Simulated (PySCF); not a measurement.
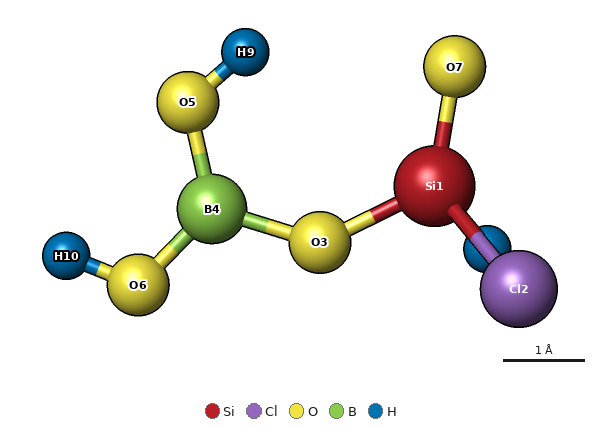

Fig. 1: The input geometry (ball-and-stick view, seen at a tilt; atoms are numbered from 1 in the order of the input). Bond lengths as drawn: B–O 1.32 to 1.41 Å, Cl–Si 2.11 Å, H–O 0.96 Å, H–Si 1.52 Å and O–Si 1.50 to 1.58 Å.

## BSiH3ClO4: geometry relaxation (part 1 of 2)

BSiH3ClO4, multiplicity 2, SMILES [O][SiH](Cl)OB(O)O, computed with PBE0-D3(BJ)/def2-SVP geometry optimisation, gas phase (PySCF 2.14.0).

What the program printed
```
step   0  E = -1076.31524901  max force = 0.100137
step   1  E = -1076.34273092  max force = 0.063593
step   2  E = -1076.35132377  max force = 0.055777
step   3  E = -1076.35476834  max force = 0.012602
step   4  E = -1076.35925694  max force = 0.005951
step   5  E = -1076.35910365  max force = 0.008374
step   6  E = -1076.36010400  max force = 0.003810
step   7  E = -1076.36024262  max force = 0.002175
step   8  E = -1076.36032960  max force = 0.001101
step   9  E = -1076.36037004  max force = 0.001543
step  10  E = -1076.36049913  max force = 0.002911
step  11  E = -1076.36056689  max force = 0.001255
step  12  E = -1076.36037331  max force = 0.004985
step  13  E = -1076.36052894  max force = 0.002919
step  14  E = -1076.36065112  max force = 0.002039
step  15  E = -1076.36073533  max force = 0.001684
step  16  E = -1076.36088002  max force = 0.001494
step  17  E = -1076.36108765  max force = 0.001979
step  18  E = -1076.36131345  max force = 0.002418
step  19  E = -1076.36153503  max force = 0.002392
step  20  E = -1076.36178920  max force = 0.002975
step  21  E = -1076.36205571  max force = 0.003229
step  22  E = -1076.36217219  max force = 0.001265
step  23  E = -1076.36222021  max force = 0.000465
step  24  E = -1076.36223255  max force = 0.000732
step  25  E = -1076.36223840  max force = 0.000255
optimisation converged
```

Trajectory as extended XYZ (Å, eV, eV/Å), 26 frames, from step=0 to step=25
```
10
Properties=species:S:1:pos:R:3:forces:R:3 step=0 energy=-29288.02972
Si   -1.5493   -0.0900   -0.3461   -0.4018   5.1493  -1.7759
Cl   -2.7950    1.5871   -0.0658   -0.0924  -0.3294   0.2458
O    -0.1064    0.5575   -0.2622    2.7716   0.2967   0.6661
B     1.1705    0.1590    0.1864   -2.1567  -0.6132  -0.0168
O     1.3193   -1.0269    0.8239    0.8079  -0.0317   0.1845
O     2.1753    0.9849   -0.0372    1.1779   0.6900  -0.1331
O    -1.9544   -1.4146    0.2374   -1.1739  -4.2819   1.5298
H    -1.7676    0.1198   -1.8310   -0.4057  -0.8304  -0.5549
H     0.5400   -1.5573    0.9768   -0.4147  -0.1047  -0.0722
H     3.0091    0.6550    0.3193   -0.1123   0.0553  -0.0733
10
Properties=species:S:1:pos:R:3:forces:R:3 step=1 energy=-29288.77754
Si   -1.5455    0.0453   -0.3741   -0.1957   3.2701  -2.3662
Cl   -2.8888    1.5623   -0.0139    0.0934  -0.0105   0.5115
O    -0.0374    0.6287   -0.2607    0.1618  -0.0418   0.3728
B     1.1771    0.1646    0.1990    0.0613   0.0591   0.0286
O     1.3219   -1.0345    0.8230    0.0322  -0.1137   0.1078
O     2.2424    0.9707   -0.0012    0.0524   0.0145   0.0075
O    -1.9086   -1.3687    0.2014   -0.4293  -2.4544   1.0066
H    -1.8814   -0.0484   -1.8749    0.2166  -0.7127   0.4233
H     0.5112   -1.5413    0.9425    0.0023   0.0217  -0.0854
H     3.0507    0.5957    0.3605    0.0050  -0.0323  -0.0065
10
Properties=species:S:1:pos:R:3:forces:R:3 step=2 energy=-29289.01136
Si   -1.5532    0.0229   -0.4601   -0.0861   2.8681  -1.5312
Cl   -2.6545    1.6690    0.1031   -0.3717  -0.3688   0.1198
O    -0.0586    0.6479   -0.3145    0.6492  -0.4228   0.0680
B     1.1473    0.2022    0.1953   -0.1519  -0.0777  -0.1901
O     1.2703   -1.0226    0.7764    0.1480  -0.0775   0.1084
O     2.2144    1.0220    0.0713   -0.0173   0.0133   0.0517
O    -1.8745   -1.3618    0.2862   -0.2759  -1.6841   0.9440
H    -1.9210   -0.2898   -1.8955    0.1356  -0.2510   0.4189
H     0.4627   -1.5471    0.7908   -0.0233   0.0141   0.0084
H     3.0087    0.6316    0.4484   -0.0065  -0.0138   0.0022
10
Properties=species:S:1:pos:R:3:forces:R:3 step=3 energy=-29289.10510
Si   -1.5396    0.2250   -0.4794    0.3559  -0.3889   0.3140
Cl   -3.0280    1.5073    0.1377    0.6480  -0.1727  -0.1757
O     0.0037    0.7640   -0.3539   -0.4616   0.5927   0.0222
B     1.1683    0.2220    0.1736   -0.0979  -0.5016   0.1039
O     1.1829   -1.0165    0.7482    0.3514   0.3573  -0.0409
O     2.3062    0.9457    0.0775   -0.0988   0.1114  -0.0153
O    -1.6337   -1.2603    0.2902   -0.2058  -0.1461   0.4443
H    -1.8050   -0.4171   -1.7724   -0.1897   0.2402  -0.5969
H     0.3341   -1.4697    0.7195   -0.2722  -0.0767  -0.0443
H     3.0526    0.4741    0.4606   -0.0292  -0.0157  -0.0111
10
Properties=species:S:1:pos:R:3:forces:R:3 step=4 energy=-29289.22724
Si   -1.5417    0.1501   -0.4967   -0.0007   0.1777  -0.2355
Cl   -2.8564    1.5848    0.1234    0.0922  -0.0609  -0.0094
O    -0.0164    0.7172   -0.3526   -0.1406  -0.1457   0.0253
B     1.1550    0.1956    0.1727    0.1110   0.0834   0.0880
O     1.2517   -1.0295    0.7596   -0.2108   0.0092  -0.1235
O     2.2472    0.9868    0.0930    0.0884   0.0679  -0.0358
O    -1.7560   -1.2863    0.3256    0.0327  -0.2764   0.3060
H    -1.8835   -0.3696   -1.8488    0.0534   0.1447  -0.0464
H     0.4256   -1.5300    0.7471   -0.0333  -0.0031   0.0320
H     3.0160    0.5552    0.4782    0.0078   0.0031  -0.0008
10
Properties=species:S:1:pos:R:3:forces:R:3 step=5 energy=-29289.22307
Si   -1.5144    0.1058   -0.4972   -0.0179   0.4276  -0.3970
Cl   -2.8121    1.5156    0.1857   -0.1559  -0.0145   0.0727
O    -0.0160    0.7306   -0.3534    0.0055   0.2651  -0.2331
B     1.1611    0.2255    0.1666   -0.2030  -0.2914   0.1246
O     1.1568   -1.0041    0.7480    0.4306  -0.0315   0.1162
O     2.2796    0.9816    0.0802   -0.1205  -0.0862  -0.0151
O    -1.6732   -1.3361    0.3378   -0.0507  -0.2695   0.2291
H    -1.8643   -0.3417   -1.8746    0.0711   0.0335   0.0848
H     0.2893   -1.4317    0.7407    0.0315  -0.0340   0.0066
H     3.0349    0.5289    0.4678    0.0093   0.0008   0.0111
10
Properties=species:S:1:pos:R:3:forces:R:3 step=6 energy=-29289.25029
Si   -1.5296    0.1299   -0.5112    0.0265   0.1211  -0.1959
Cl   -2.8470    1.5200    0.1785   -0.0785  -0.0090   0.0426
O    -0.0232    0.7318   -0.3501    0.0510  -0.0222   0.0091
B     1.1475    0.2098    0.1775    0.0236  -0.0420  -0.0206
O     1.2054   -1.0142    0.7697   -0.0227   0.0291   0.0065
O     2.2573    0.9748    0.0680    0.0117   0.0056   0.0041
O    -1.6932   -1.3213    0.3208   -0.0317  -0.1446   0.1618
H    -1.8547   -0.3121   -1.8909    0.0195   0.0473   0.0054
H     0.3565   -1.4771    0.7901    0.0051   0.0088  -0.0183
H     3.0225    0.5328    0.4490   -0.0044   0.0060   0.0054
10
Properties=species:S:1:pos:R:3:forces:R:3 step=7 energy=-29289.25406
Si   -1.5276    0.1328   -0.5138    0.0251   0.0213  -0.1118
Cl   -2.8699    1.4976    0.1820   -0.0183  -0.0005   0.0324
O    -0.0202    0.7352   -0.3541    0.0035  -0.0119   0.0000
B     1.1497    0.2091    0.1731    0.0181   0.0097   0.0209
O     1.2026   -1.0122    0.7692   -0.0154   0.0037  -0.0150
O     2.2610    0.9728    0.0675    0.0051   0.0062  -0.0079
O    -1.6839   -1.3162    0.3360   -0.0177  -0.0645   0.0778
H    -1.8453   -0.3034   -1.8952    0.0078   0.0309  -0.0025
H     0.3519   -1.4723    0.7825   -0.0061   0.0020   0.0049
H     3.0232    0.5310    0.4544   -0.0022   0.0030   0.0012
10
Properties=species:S:1:pos:R:3:forces:R:3 step=8 energy=-29289.25642
Si   -1.5238    0.1266   -0.5294    0.0439  -0.0566   0.0271
Cl   -2.8791    1.4511    0.2207   -0.0084  -0.0122   0.0192
O    -0.0206    0.7379   -0.3585   -0.0029  -0.0334  -0.0210
B     1.1485    0.2114    0.1724    0.0047   0.0449   0.0146
O     1.1942   -0.9995    0.7883   -0.0134  -0.0055   0.0017
O     2.2643    0.9660    0.0484    0.0047   0.0016  -0.0072
O    -1.6651   -1.3338    0.3205   -0.0328   0.0547  -0.0166
H    -1.8383   -0.2650   -1.9218    0.0014   0.0089  -0.0137
H     0.3368   -1.4470    0.8192    0.0024  -0.0044  -0.0061
H     3.0247    0.5267    0.4418    0.0003   0.0021   0.0021
10
Properties=species:S:1:pos:R:3:forces:R:3 step=9 energy=-29289.25753
Si   -1.5218    0.1204   -0.5364    0.0197  -0.0569   0.0395
Cl   -2.8834    1.4265    0.2371    0.0037  -0.0118   0.0188
O    -0.0197    0.7334   -0.3617   -0.0083  -0.0321  -0.0240
B     1.1502    0.2139    0.1747   -0.0125   0.0339  -0.0132
O     1.1933   -0.9915    0.8011   -0.0028  -0.0126   0.0120
O     2.2669    0.9655    0.0390   -0.0091  -0.0052   0.0095
O    -1.6710   -1.3424    0.3117   -0.0077   0.0793  -0.0440
H    -1.8351   -0.2449   -1.9359    0.0090   0.0005  -0.0020
H     0.3351   -1.4375    0.8344    0.0067   0.0038   0.0023
H     3.0273    0.5310    0.4376    0.0013   0.0011   0.0011
10
Properties=species:S:1:pos:R:3:forces:R:3 step=10 energy=-29289.26104
Si   -1.5156    0.1029   -0.5640   -0.0379  -0.0880   0.0474
Cl   -2.8824    1.3476    0.3033    0.0120  -0.0283   0.0164
O    -0.0156    0.7170   -0.3823    0.0084  -0.0453  -0.0662
B     1.1533    0.2170    0.1731   -0.0453   0.0438   0.0259
O     1.1857   -0.9597    0.8525    0.0147  -0.0243   0.0112
O     2.2733    0.9574    0.0061   -0.0155  -0.0220   0.0147
O    -1.6783   -1.3746    0.2615    0.0366   0.1497  -0.0625
H    -1.8334   -0.1779   -1.9805    0.0149   0.0114   0.0116
H     0.3236   -1.3962    0.9034    0.0107   0.0044   0.0033
H     3.0310    0.5407    0.4284    0.0016  -0.0016  -0.0019
10
Properties=species:S:1:pos:R:3:forces:R:3 step=11 energy=-29289.26288
Si   -1.5149    0.1070   -0.5711   -0.0136  -0.0646  -0.0097
Cl   -2.8846    1.3325    0.3173    0.0102  -0.0184   0.0213
O    -0.0136    0.7167   -0.3926    0.0225  -0.0344  -0.0417
B     1.1495    0.2158    0.1736    0.0022   0.0363   0.0275
O     1.1829   -0.9531    0.8672   -0.0284   0.0028  -0.0003
O     2.2728    0.9488    0.0000    0.0186   0.0089   0.0050
O    -1.6638   -1.3727    0.2430   -0.0141   0.0405   0.0164
H    -1.8361   -0.1640   -1.9877    0.0050   0.0312  -0.0077
H     0.3212   -1.3892    0.9254   -0.0005  -0.0015  -0.0105
H     3.0284    0.5325    0.4264   -0.0019  -0.0009  -0.0003
10
Properties=species:S:1:pos:R:3:forces:R:3 step=12 energy=-29289.25761
Si   -1.5102    0.0823   -0.6061    0.0869   0.2564   0.0435
Cl   -2.7962    1.3230    0.3775   -0.1812  -0.0521   0.0108
O    -0.0130    0.7003   -0.4368    0.1963  -0.0751  -0.1627
B     1.1371    0.2203    0.1706    0.0066  -0.0376   0.0160
O     1.1567   -0.9283    0.8993    0.0045   0.0339  -0.0024
O     2.2658    0.9443   -0.0012    0.0421   0.0487  -0.0069
O    -1.6374   -1.3820    0.2179   -0.1204  -0.2072   0.1178
H    -1.8688   -0.1561   -2.0174   -0.0099   0.0387  -0.0161
H     0.2955   -1.3655    0.9489   -0.0173  -0.0081  -0.0073
H     3.0121    0.5362    0.4488   -0.0077   0.0024   0.0074
10
Properties=species:S:1:pos:R:3:forces:R:3 step=13 energy=-29289.26185
Si   -1.5120    0.0908   -0.5906    0.0459   0.1501   0.0335
Cl   -2.8320    1.3306    0.3493   -0.1092  -0.0397   0.0093
O    -0.0144    0.7083   -0.4157    0.1314  -0.0559  -0.1246
B     1.1425    0.2192    0.1716   -0.0075  -0.0135   0.0252
O     1.1674   -0.9410    0.8809    0.0090   0.0171  -0.0001
O     2.2685    0.9486    0.0020    0.0250   0.0283  -0.0010
O    -1.6502   -1.3761    0.2355   -0.0740  -0.1126   0.0666
H    -1.8526   -0.1648   -2.0043   -0.0048   0.0293  -0.0106
H     0.3058   -1.3775    0.9316   -0.0113  -0.0036  -0.0020
H     3.0188    0.5363    0.4412   -0.0045   0.0004   0.0038
10
Properties=species:S:1:pos:R:3:forces:R:3 step=14 energy=-29289.26517
Si   -1.5103    0.0989   -0.5856    0.0414   0.0711  -0.0211
Cl   -2.8606    1.3146    0.3436   -0.0425  -0.0157   0.0189
O    -0.0094    0.7111   -0.4141    0.0484  -0.0044  -0.1048
B     1.1474    0.2192    0.1712   -0.0064  -0.0247   0.0452
O     1.1658   -0.9409    0.8806    0.0315   0.0181   0.0016
O     2.2764    0.9439   -0.0001    0.0016   0.0181  -0.0017
O    -1.6493   -1.3712    0.2364   -0.0569  -0.0978   0.0717
H    -1.8454   -0.1573   -2.0006   -0.0009   0.0409  -0.0146
H     0.3017   -1.3725    0.9314   -0.0133  -0.0043   0.0011
H     3.0253    0.5285    0.4386   -0.0029  -0.0014   0.0037
10
Properties=species:S:1:pos:R:3:forces:R:3 step=15 energy=-29289.26747
Si   -1.5117    0.1020   -0.5913    0.0225  -0.0330  -0.0285
Cl   -2.8709    1.2997    0.3500   -0.0092  -0.0024   0.0302
O    -0.0050    0.7035   -0.4213    0.0017  -0.0866  -0.0459
B     1.1495    0.2129    0.1709    0.0351   0.0688   0.0358
O     1.1771   -0.9364    0.8970   -0.0827  -0.0074  -0.0222
O     2.2769    0.9384   -0.0089    0.0177   0.0150  -0.0057
O    -1.6680   -1.3739    0.2225    0.0026  -0.0061   0.0391
H    -1.8477   -0.1298   -2.0104    0.0070   0.0472  -0.0055
H     0.3150   -1.3714    0.9579    0.0037   0.0037  -0.0001
H     3.0263    0.5294    0.4350    0.0015   0.0008   0.0026
```

Time and hardware: the PBE0-D3(BJ)/def2-SVP geometry optimisation behind this (10 atoms in its input) needed 8 min of wall time on one thread of Arm Neoverse V1, with a peak memory of 0.61 GiB. The host was shared, so the time is rough.
